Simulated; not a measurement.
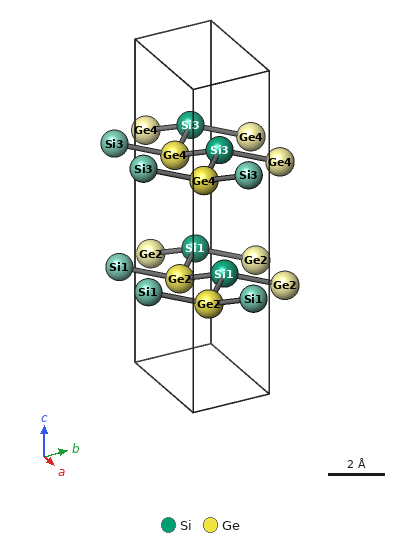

**Figure 1.** The structure (ball-and-stick view of the 2 × 1 repeat of the cell, with the vacuum cut short, seen slightly off an axis; neighbours outside the cell are drawn fainter; atoms are numbered from 1 in the order of the input). Near neighbours in the crystal (not all of them lie inside the picture): Si has 3 Ge at 2.34 Å; Ge has 3 Si at 2.34 Å.

GeSi: single-point calculation

The run: single-point calculation of GeSi (slab, 4 atoms in the cell). Method and program: DFT PBE+D3(BJ), scalar-relativistic, plane waves, PAW, no spin polarisation.

Figures and captions count atoms from 1; the log counts them from 0 in places.

**The input**
```yaml
crystal:
  lattice:
    - [3.9205606331, 0.0, 0.0]
    - [-1.9602803165, 3.3953051054, 0.0]
    - [0.0, 0.0, 18.6764413549]
  atoms:
    - { symbol: Si, position: [0.3333333333, 0.6666666667, 0.2724405887] }
    - { symbol: Ge, position: [0.6666666667, 0.3333333333, 0.240945259] }
    - { symbol: Si, position: [0.1666666667, 1.6666666667, 0.5100779733] }
    - { symbol: Ge, position: [0.5, 1.3333333333, 0.4785826436] }
basis:
  ecutwfc: 420
kpoints:
  mp_grid: { grid: [9, 9, 1] }
hamiltonian:
  xc: pbe
  dispersion: d3bj
scf:
  occupations: { method: gaussian, width: 0.1 }
output:
  forces: true
  eigenvalues: true
efield:
  axis: 3
  dipole_correction: true
  ramp_width: 0.04
```

Command:
```bash
dft run input.yaml --threads 1 --pin off --max-ram 3072MiB --backend cpu --events-out ev --progress --plain --runs-dir out
```

**The program's output**
```
Engine: dft, x86_64-unknown-linux-gnu
Pseudopotentials: kind: paw
Pseudopotential: Si, paw, valence charge 4, recommended cutoff 420 eV (normal), Si.paw
Pseudopotential: Ge, paw, valence charge 14, recommended cutoff 420 eV (normal), Ge.paw
Functional definition: PBE
  parameter kappa = 0.804
  parameter beta = 0.06672455060314922
  exchange = pbe_x(kappa = kappa, mu = beta*pi^2/3)
  correlation = pbe_c(beta = beta)
Crystal: 4 atoms, lattice volume = 248.611 Å³
Basis set: ecut = 420 eV, 4935 PW (Γ), exchange–correlation on 54×54×250 points (8 copies of the dense FFT grid, shifted against one another)
Bands: 22, of which v1, the nominal top of the filled ones, is band 18 counted from 1 (17 counted from 0)
Symmetry: 1 space group operations
Space group: P1 (ITA 1), of the structure as read, at distance tolerance 6.3e-5 Å
k-points: 41 of 81 (time reversal used)
Non-local potential: Si, projectors of the file, l = 0: 2, l = 1: 2, l = 2: 2
Non-local potential: Ge, projectors of the file, l = 0: 2, l = 1: 2, l = 2: 3, l = 3: 1
PAW form: soft (Blöchl's): semilocal exchange-correlation on the pseudo side does not see the compensation charge
PAW one-centre angular grid: Si, 110 points (default); XC on 64 Gauss nodes
PAW one-centre angular grid: Ge, 590 points (default); XC on 64 Gauss nodes
Initial density: superposition of atomic densities (neutral atoms: chi_scale 0, normalization atom), corrected by the library's trained network
Initial wavefunctions: pseudopotential atomic-orbital guess
Functional: x = pbe(κ = 0.804, μ = 0.2195149727645171), c = pbe(β = 0.06672455060314922)
SCF iter   1: F=—  HF=-9860.151551 eV  |F-HF|=—  |Δ(HF+E_count)|=         —  Δρ=1.29e-3  dr2=2.04e-2  ethr=1.77e-3  p=-0.031 e·Å  D=-2.27e-2 V/Å  ΔV_dip=0.42 eV  dr2_dipole=9.58e-3  V_vac-E_F(+/−)=4.84/4.41 eV  ⟨swp⟩=6.6  Hψ=4629  notcnv=0
efield: sawtooth ramp at fractional position 0.8555 (placed from the atoms, in the widest stretch of the axis that holds none; the zero of the levels goes with the place), width 0.0400; the density the first Hamiltonian is built on has a dipole p = -0.031 e·Å; the dipole correction subtracts the counter field D = -2.27e-2 V/Å, which shifts the + side's vacuum level by +0.42 eV against the − side's; the planar-averaged density in the ramp window peaks in size at 2.8e-5 e/Å³
preconditioner: auto → Resta (q_TF=auto, 1.977 Å⁻¹)  ε∞=2.8  [insulator: Δε(μ)=0.513 eV  Ē_g=7.117 eV  σ=0.100 eV  W_gap=1.00  n_scr=40 (ndim 8)  ℏωp=9.4 eV  f_vac=0.529  D(μ)=0.00/eV (n_scr^D=0)  ε∞_Penn≈2.8  vacuum switching on, ρ_ref=3.7e-3 e/Å³]
SCF iter   2: F=—  HF=-9860.149972 eV  |F-HF|=—  |Δ(HF+E_count)|=   1.58e-3  Δρ=1.04e-3  dr2=1.14e-2  ethr=5.66e-5  p=-0.001 e·Å  D=-4.11e-4 V/Å  ΔV_dip=0.01 eV  dr2_dipole=4.60e-3  V_vac-E_F(+/−)=4.63/4.62 eV  ⟨swp⟩=2.0  Hψ=1444  notcnv=0
SCF iter   3: F=—  HF=-9860.148764 eV  |F-HF|=—  |Δ(HF+E_count)|=   1.21e-3  Δρ=5.48e-4  dr2=1.64e-3  ethr=3.17e-5  p=-0.014 e·Å  D=-1.04e-2 V/Å  ΔV_dip=0.19 eV  dr2_dipole=2.69e-4  V_vac-E_F(+/−)=4.72/4.52 eV  ⟨swp⟩=2.0  Hψ=1047  notcnv=0
SCF iter   4: F=—  HF=-9860.149107 eV  |F-HF|=—  |Δ(HF+E_count)|=   3.43e-4  Δρ=1.65e-4  dr2=1.30e-4  ethr=4.55e-6  p=-0.010 e·Å  D=-7.45e-3 V/Å  ΔV_dip=0.14 eV  dr2_dipole=1.57e-6  V_vac-E_F(+/−)=4.68/4.54 eV  ⟨swp⟩=2.0  Hψ=1223  notcnv=0
SCF iter   5: F=—  HF=-9860.149135 eV  |F-HF|=—  |Δ(HF+E_count)|=   2.84e-5  Δρ=7.06e-5  dr2=2.11e-5  ethr=3.61e-7  p=-0.010 e·Å  D=-7.37e-3 V/Å  ΔV_dip=0.14 eV  dr2_dipole=2.50e-7  V_vac-E_F(+/−)=4.68/4.55 eV  ⟨swp⟩=2.0  Hψ=1640  notcnv=0
SCF iter   6: F=—  HF=-9860.149146 eV  |F-HF|=—  |Δ(HF+E_count)|=   1.09e-5  Δρ=2.48e-5  dr2=3.85e-6  ethr=5.85e-8  p=-0.010 e·Å  D=-7.39e-3 V/Å  ΔV_dip=0.14 eV  dr2_dipole=4.08e-8  V_vac-E_F(+/−)=4.68/4.54 eV  ⟨swp⟩=2.0  Hψ=1144  notcnv=0
SCF iter   7: F=—  HF=-9860.149148 eV  |F-HF|=—  |Δ(HF+E_count)|=   2.05e-6  Δρ=1.22e-5  dr2=7.68e-7  ethr=1.07e-8  p=-0.010 e·Å  D=-7.34e-3 V/Å  ΔV_dip=0.14 eV  dr2_dipole=3.73e-9  V_vac-E_F(+/−)=4.68/4.54 eV  ⟨swp⟩=2.6  Hψ=1465  notcnv=0
SCF iter   8: F=-9860.149149 eV  HF=-9860.149149 eV  |F-HF|=4.22e-8  |Δ(HF+E_count)|=   3.09e-7  Δρ=4.09e-6  dr2=3.64e-8  ethr=2.78e-10  p=-0.010 e·Å  D=-7.33e-3 V/Å  ΔV_dip=0.14 eV  dr2_dipole=1.51e-9  V_vac-E_F(+/−)=4.68/4.54 eV  ⟨swp⟩=4.5  Hψ=4520  notcnv=0
SCF 1 converged in 8 iterations: F = -9860.149149 eV  dr2 = 3.64e-8
  greatest PAW one-centre occupation: 0.998 electrons in one spin orbital (limit 2), on the Ge atom at site 3 (counted from 0), in its partial waves of l = 2
```

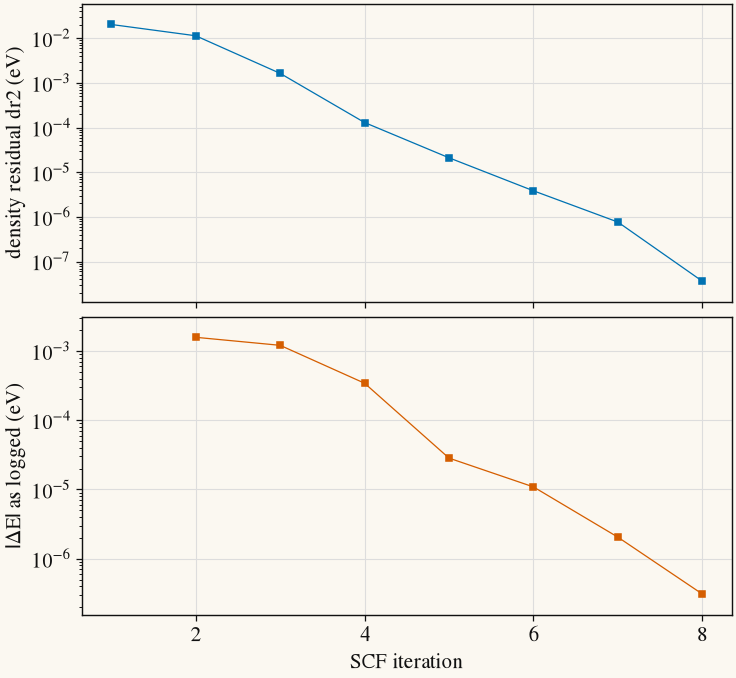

**Figure 2.** Convergence of the self-consistent field: density residual dr2 and size of the energy change against the SCF iteration. The residual falls at every step.

```
SCF converged after 8 iterations
Free energy (F): -9860.149149 eV
Harris-Foulkes:  -9860.149149 eV  (|F-HF|=4.22e-8)
Internal energy: -9860.149143 eV  (E = F + TS)
E sigma→0 (E₀):  -9860.149146 eV
Entropy (-TS):   -0.000006 eV (-0.001 meV/atom)
Fermi energy:    -0.494809 eV
Dipole field:    D = -0.007283 V/Å  (p = -0.010007 e·Å, saw-weighted, corrected)
Work function:   Φ+ = 4.6794 eV   Φ− = 4.5433 eV
Levels:          The Fermi level and band energies are counted from a zero that moves with the ramp; work functions are not
--- Per-component energies (eV) ---
  E_band       = -582.123767
  E_kinetic    = 298.240997
  E_local      = -15062.314638  (includes V_loc(G=0)·N_el)
  E_nonlocal   = 888.210753
  E_hartree    = 7069.958441
  E_xc         = -258.368229
  E_vxc        = -218.179991  (∫ρ·V_xc dr)
  E_paw        = -5063.405239  (= ΣΔE_a)
  E_vpaw       = -627.950846  (= ΣTr[D̂ρ^β])
  E_aug_tail   = 0.000654  (compensation charges beyond the density's cutoff)
  E_efield     = 0.000036  (sawtooth field / dipole correction)
  E_vefield    = -0.042770  (∫n·V_field dr)
  E_ewald      = 2268.421994
  E_disp       = -0.893912  (pairwise vdW)
  E_smearing   = -0.000006  (= −TS)
  E_closure    = 0.000000  (closes the sum)
  Σ components = -9860.149149   (vs F -9860.149149, Δ=0.00e0)
--- Forces (eV/Å), atoms counted from 1 ---
  atom   1  Si     0.01942903    -0.01529275     0.12747910
  atom   2  Ge     0.02052001     0.00072204     0.00286891
  atom   3  Si    -0.01362853    -0.00230860    -0.00941283
  atom   4  Ge    -0.02632062     0.01687990    -0.12089844
  max |Σ_I F_I| component: 3.67e-5 eV/Å
--- Band table (eV; the first three rows and the last of 41) ---
  k-point 0: bands = ["-24.8394", "-24.8323", "-24.8107", "-24.8100", "-24.8010", "-24.8005", "-24.7717", "-24.7715", "-24.7565", "-24.7564", "-11.8079", "-11.6986", "-4.1754", "-3.3051", "-1.2814", "-1.2703", "-1.2265", "-1.2171", "0.7750", "0.8402", "1.6958", "2.9687"]
  k-point 1: bands = ["-24.8386", "-24.8316", "-24.8111", "-24.8101", "-24.8012", "-24.8007", "-24.7718", "-24.7705", "-24.7566", "-24.7554", "-11.6670", "-11.5581", "-4.1136", "-3.3964", "-2.3932", "-2.2768", "-1.5382", "-1.4904", "1.5686", "1.6857", "1.8616", "2.8912"]
  k-point 2: bands = ["-24.8368", "-24.8297", "-24.8122", "-24.8101", "-24.8024", "-24.8008", "-24.7722", "-24.7679", "-24.7569", "-24.7527", "-11.2508", "-11.1431", "-4.6753", "-4.6280", "-3.2486", "-2.4608", "-2.0601", "-2.0104", "1.4803", "1.5316", "1.9039", "2.5356"]
  k-point 40: bands = ["-24.8336", "-24.8265", "-24.8140", "-24.8103", "-24.8041", "-24.8012", "-24.7719", "-24.7640", "-24.7568", "-24.7487", "-10.1069", "-10.0041", "-6.9909", "-6.9034", "-3.3016", "-3.2052", "-2.2601", "-1.4504", "0.5547", "1.0020", "1.9635", "2.1085"]
```

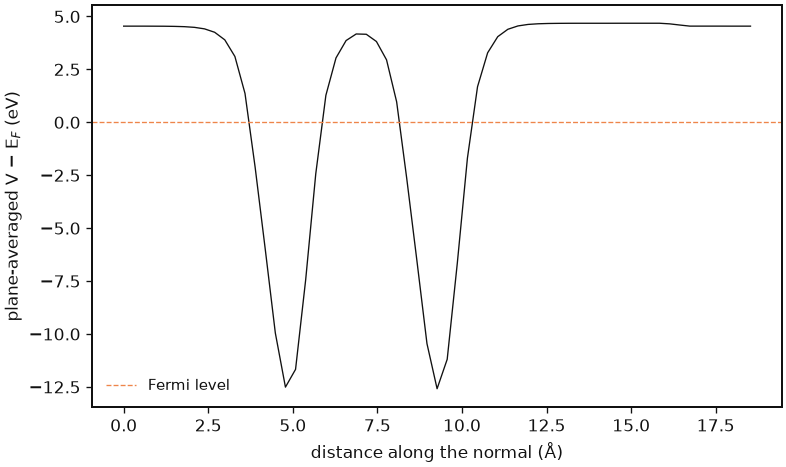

**Figure 3.** Plane average of the electrostatic potential energy of an electron across the cell, from the Fermi level. The vacuum level lies 4.68 eV above the Fermi level on the upper side and 4.54 eV on the lower.

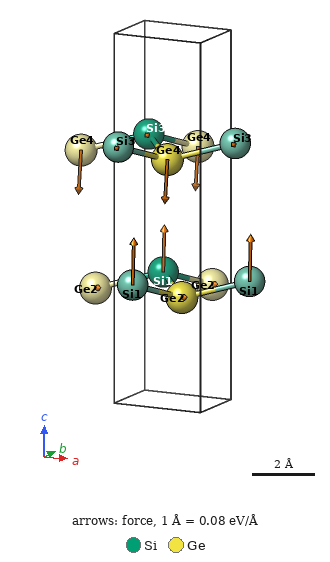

**Figure 4.** Forces on the atoms as orange arrows (ball-and-stick view of the cell of the calculation, with the vacuum cut short, seen slightly off an axis; neighbours outside the cell are drawn fainter; atoms are numbered from 1 in the order of the input). The largest act on Si1 (0.13 eV/Å); Ge4 (0.12 eV/Å). The geometry is not a stationary point of this energy.

**Summary**

```json
{"quantity": "outcome", "value": "converged"}
{"quantity": "electrons treated", "value": "36"}
{"quantity": "free energy", "value": "−9860.1491 eV"}
{"quantity": "work function, top face", "value": "4.68 eV"}
{"quantity": "work function, bottom face", "value": "4.54 eV"}
{"quantity": "Fermi energy", "value": "−0.495 eV"}
{"quantity": "gap on the k-point mesh", "value": "0.50 eV"}
{"quantity": "work function (upper face)", "value": "4.68 eV"}
{"quantity": "largest force (length of the vector)", "value": "0.130 eV/Å"}
{"quantity": "hardware", "value": "1 thread of Intel Xeon (Sapphire Rapids), 32 GiB of memory available, shared host"}
{"quantity": "wall time", "value": "15 s"}
{"quantity": "peak memory", "value": "0.56 GiB"}
```
